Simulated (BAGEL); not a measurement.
# One shape, several levels: triplet NaF

Aim: a comparison of 6 runs (UHF/STO-3G, UHF/3-21G, ROHF/6-31G*, UHF/6-31G*, UHF/cc-pVTZ, CASPT2(8,8)/cc-pVTZ) of triplet NaF. 

The results are computed with BAGEL 1.2.2.

1 further run of the same task is left out (set aside as unsound or not needed).

**1. The molecule**

NaF: 2 atoms, total charge 0, spin state triplet. As SMILES of the parent species, `[F][Na]`. The coordinates come from a PBE0-D4/def2-TZVP relaxation. That shape belongs to the parent species and isn't relaxed for this state.

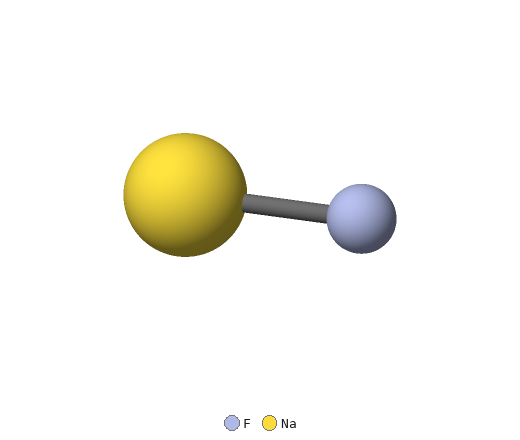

The structure, seen from a chosen angle (fluorine light blue, sodium yellow).

**2. A single-point energy at UHF/STO-3G (density fitting with qzvpp-jkfit) (run 1)**

File job.json:

```json
{ "bagel": [

{
  "title": "molecule",
  "basis": "sto-3g",
  "df_basis": "qzvpp-jkfit",
  "angstrom": true,
  "geometry": [
    { "atom": "F", "xyz": [   -0.804100,    0.240100,   -0.422400 ] },
    { "atom": "Na", "xyz": [    0.833600,   -0.300300,    0.426500 ] }
  ]
},
{
  "title": "uhf",
  "nopen": 2
},
{
  "title": "print",
  "file": "orbitals.molden",
  "orbitals": true
}

]}
```

Command:

```sh
BAGEL_NUM_THREADS=1 BAGEL job.json > job.out
```

The log of the run:

```text
* using 1 threads per process

  ===============================================================
  ===============================================================

  *** Geometry ***

  { "atom" : "F", "xyz" : [     -1.519529,      0.453723,     -0.798220 ] },
  { "atom" : "Na", "xyz" : [      1.575276,     -0.567485,      0.805968 ] },

  Number of auxiliary basis functions:      189

  Since a DF basis is specified, we compute 2- and 3-index integrals:
    o Being stored without compression. Storage requirement is 0.000 GB

  Number of basis functions:       14
  Number of electrons      :       20

    * METHOD: MOLECULE                             0.02

  *** Open-shell HF ***

  === Nuclear Repulsion ===
    27.2549436056

      * DIIS with orbital gradients will be used.

  === UHF iteration (sto-3g) ===
      0       -257.63354336          0.00735805           0.00
      1       -257.63584676          0.00196743           0.00
      2       -257.63607048          0.00062804           0.00
      3       -257.63611066          0.00024199           0.00
      4       -257.63611805          0.00005283           0.00
      5       -257.63611835          0.00000405           0.00
      6       -257.63611835          0.00000048           0.00
      7       -257.63611835          0.00000011           0.00
      8       -257.63611835          0.00000001           0.00
      9       -257.63611835          0.00000000           0.00
    * SCF iteration converged.

    * S^2 (UHF) is 2.0006

    * Permanent dipole moment:
           (    0.495702,    -0.163569,     0.256947) a.u.

    * METHOD: UHF                                  0.04

    * METHOD: PRINT                                0.00

  ===============================================================
```

Run time: 0.22 s. Hardware: 1 thread of Arm Neoverse V2, shared host.

**3. The energy at UHF/3-21G (density fitting with qzvpp-jkfit) (run 2)**

File job.json:

```json
{ "bagel": [

{
  "title": "molecule",
  "basis": "3-21g",
  "df_basis": "qzvpp-jkfit",
  "angstrom": true,
  "geometry": [
    { "atom": "F", "xyz": [      -0.804100,       0.240100,      -0.422400 ] },
    { "atom": "Na", "xyz": [       0.833600,      -0.300300,       0.426500 ] }
  ]
},

{
  "title": "uhf",
  "nopen": 2
},

{
  "title": "print",
  "file": "orbitals.molden",
  "orbitals": true
}

]}
```

Command:

```sh
BAGEL_NUM_THREADS=1 BAGEL job.json > job.out
```

The log of the run:

```text
* using 1 threads per process

  ===============================================================
  ===============================================================

  *** Geometry ***

  { "atom" : "F", "xyz" : [     -1.519529,      0.453723,     -0.798220 ] },
  { "atom" : "Na", "xyz" : [      1.575276,     -0.567485,      0.805968 ] },

  Number of auxiliary basis functions:      189

  Since a DF basis is specified, we compute 2- and 3-index integrals:
    o Being stored without compression. Storage requirement is 0.001 GB

  Number of basis functions:       22
  Number of electrons      :       20

    * METHOD: MOLECULE                             0.03

  *** Open-shell HF ***

  === Nuclear Repulsion ===
    27.2549436056

      * DIIS with orbital gradients will be used.

  === UHF iteration (3-21g) ===
      0       -259.67637254          0.01510673           0.00
      1       -259.68344065          0.00375484           0.00
      2       -259.68475677          0.00157405           0.00
      3       -259.68502323          0.00055693           0.00
      4       -259.68516393          0.00016915           0.00
      5       -259.68517397          0.00003785           0.00
      6       -259.68517429          0.00000681           0.00
      7       -259.68517432          0.00000250           0.00
      8       -259.68517432          0.00000018           0.00
      9       -259.68517432          0.00000004           0.00
     10       -259.68517432          0.00000002           0.00
     11       -259.68517432          0.00000000           0.00
    * SCF iteration converged.

    * S^2 (UHF) is 2.0006

    * Permanent dipole moment:
           (    1.083617,    -0.357566,     0.561692) a.u.

    * METHOD: UHF                                  0.08

    * METHOD: PRINT                                0.00

  ===============================================================
```

Run time: 0.27 s. Hardware: 1 thread of Arm Neoverse V2, shared host.

Run 3 isn't shown in full; the table further down has it.

**4. The energy at UHF/6-31G(d) (density fitting with qzvpp-jkfit, spherical functions) (run 4)**

File calc.json:

```json
{ "bagel": [

{
  "title": "molecule",
  "basis": "6-31gs.json",
  "df_basis": "qzvpp-jkfit",
  "angstrom": "true",
  "geometry": [
    { "atom": "F", "xyz": [   -0.804100,    0.240100,   -0.422400 ] },
    { "atom": "Na", "xyz": [    0.833600,   -0.300300,    0.426500 ] }
  ]
},
{
  "title": "uhf",
  "nopen": 2
},
{
  "title": "print",
  "file": "orbitals.molden",
  "orbitals": "true"
}

]}
```

The basis set 6-31G* is read from a file made from the Basis Set Exchange's data (not shown).

Command:

```sh
BAGEL_NUM_THREADS=1 BAGEL calc.json > calc.out
```

The log of the run:

```text
* using 1 threads per process

  ===============================================================
  ===============================================================

  *** Geometry ***

  { "atom" : "F", "xyz" : [     -1.519529,      0.453723,     -0.798220 ] },
  { "atom" : "Na", "xyz" : [      1.575276,     -0.567485,      0.805968 ] },

  Number of auxiliary basis functions:      189

  Since a DF basis is specified, we compute 2- and 3-index integrals:
    o Being stored without compression. Storage requirement is 0.002 GB

  Number of basis functions:       32
  Number of electrons      :       20

    * METHOD: MOLECULE                             0.02

  *** Open-shell HF ***

  === Nuclear Repulsion ===
    27.2549436056

      * DIIS with orbital gradients will be used.

  === UHF iteration (6-31gs.json) ===
      0       -261.16874912          0.01509465           0.00
      1       -261.18092021          0.00471709           0.00
      2       -261.18267812          0.00197144           0.00
      3       -261.18298645          0.00051492           0.00
      4       -261.18313761          0.00013382           0.00
      5       -261.18314777          0.00003630           0.00
      6       -261.18314839          0.00000642           0.00
      7       -261.18314843          0.00000162           0.00
      8       -261.18314843          0.00000031           0.00
      9       -261.18314843          0.00000009           0.00
     10       -261.18314843          0.00000004           0.00
     11       -261.18314843          0.00000001           0.00
    * SCF iteration converged.

    * S^2 (UHF) is 2.0029

    * Permanent dipole moment:
           (    1.001548,    -0.330486,     0.519151) a.u.

    * METHOD: UHF                                  0.08

    * METHOD: PRINT                                0.00

  ===============================================================
```

It took 0.26 s on 1 thread of Arm Neoverse V2, shared host.

Run 5 isn't shown in full; the table further down has it.

**5. A single-point energy at CASPT2(8,8)/cc-pVTZ (density fitting with qzvpp-jkfit) (run 6)**

File input.json:

```json
{ "bagel" : [

{
  "title" : "molecule",
  "basis" : "cc-pvtz.json",
  "df_basis" : "qzvpp-jkfit",
  "angstrom" : true,
  "geometry" : [
    { "atom" : "F", "xyz" : [   -0.804100,    0.240100,   -0.422400 ] },
    { "atom" : "Na", "xyz" : [    0.833600,   -0.300300,    0.426500 ] }
  ]
},
{
  "title" : "hf"
},
{
  "title" : "casscf",
  "nstate" : 1,
  "nact" : 8,
  "nclosed" : 6,
  "nspin" : 2,
  "maxiter" : 200,
  "natocc" : true
},
{
  "title" : "print",
  "file" : "orbitals.molden",
  "orbitals" : true
},
{
  "title" : "smith",
  "method" : "caspt2",
  "ms" : true,
  "xms" : true,
  "sssr" : true,
  "shift" : 0.0,
  "ncore" : 2
}

]}
```

The basis set cc-pVTZ is read from a file made from the Basis Set Exchange's data (not shown).

Command:

```sh
BAGEL_NUM_THREADS=1 BAGEL input.json > input.out
```

The log of the run:

```text
* using 1 threads per process

  ===============================================================
  ===============================================================

  *** Geometry ***

  { "atom" : "F", "xyz" : [     -1.519529,      0.453723,     -0.798220 ] },
  { "atom" : "Na", "xyz" : [      1.575276,     -0.567485,      0.805968 ] },

  Number of auxiliary basis functions:      189

  Since a DF basis is specified, we compute 2- and 3-index integrals:
    o Being stored without compression. Storage requirement is 0.006 GB

  Number of basis functions:       64
  Number of electrons      :       20

    * METHOD: MOLECULE                             0.04

  *** RHF ***

  === Nuclear Repulsion ===
    27.2549436056

      * DIIS with orbital gradients will be used.

[... 6 lines left out ...]
    * SCF iteration converged.
[... 1 line left out ...]
    * Permanent dipole moment:
[... 22 lines left out ...]
    * Second-order optimization converged. *
[... 11 lines left out ...]
     * ci vector, state   0, <S^2> = 2.0000
[... 2 lines left out ...]
    * METHOD: CASSCF                              23.46

    * METHOD: PRINT                                0.01

  === SMITH program ===

    * freezing 2 orbitals

    * Approximate memory requirement for SMITH calulation per MPI process:
      o Storage requirement for T-amplitude, lambda, and residual is 0.01 GB
      o Storage requirement for MO integrals is 0.00 GB
    * Calculating and saving rdm4f

    * Zeroth order energy : state  0       -6.9679375284

    * CASPT2 iteration is performed using redundant basis

      ---- iteration ----

        0    -0.14690852     0.01160924      0.23
        1    -0.14938111     0.00231919      0.17
        2    -0.14960576     0.00060437      0.16
[... 8 lines of this table left out ...]
       11    -0.14961638     0.00000065      0.17

      -------------------

    * CASPT2 energy : state  0     -261.4552744838
        reference weight              0.9772973818

    * METHOD: SMITH                                3.05

  ===============================================================
```

Wall time 27 s (1 thread of Arm Neoverse V2, shared host); peak memory 0.2 GiB.

**6. All runs side by side**

| run | level | iteration cap | active rule | energy (Eh) | dipole moment (D) | ⟨S²⟩ | wall time |
| --- | --- | --- | --- | --- | --- | --- | --- |
| 1 | UHF/STO-3G (density fitting with qzvpp-jkfit) | – | – | -257.636118 | 1.48 | 2.001 | 0.22 s |
| 2 | UHF/3-21G (density fitting with qzvpp-jkfit) | – | – | -259.685174 | 3.23 | 2.001 | 0.27 s |
| 3 | ROHF/6-31G* (density fitting with qzvpp-jkfit, spherical functions) | – | – | -261.179922 | 2.99 | 2.000 | 0.26 s |
| 4 | UHF/6-31G* (density fitting with qzvpp-jkfit, spherical functions) | – | – | -261.183148 | 2.99 | 2.003 | 0.26 s |
| 5 | UHF/cc-pVTZ (density fitting with qzvpp-jkfit) | – | – | -261.237360 | 2.70 | 2.003 | 0.42 s |
| 6 | CASPT2(8,8)/cc-pVTZ (density fitting with qzvpp-jkfit) | 200 | valence | -261.455274 | – | – | 27 s |

**7. Summary of results**

| quantity | value |
| --- | --- |
| run 6: total energy | -261.45527 Eh |

What this shows: Over runs 1, 2, 3, 4, 5 the dipole moment (its size) runs from 1.48 D (UHF/STO-3G) to 3.23 D (UHF/3-21G). In run 1 the basis is minimal, so the values are rough. All runs together took 28 s, the longest 27 s.
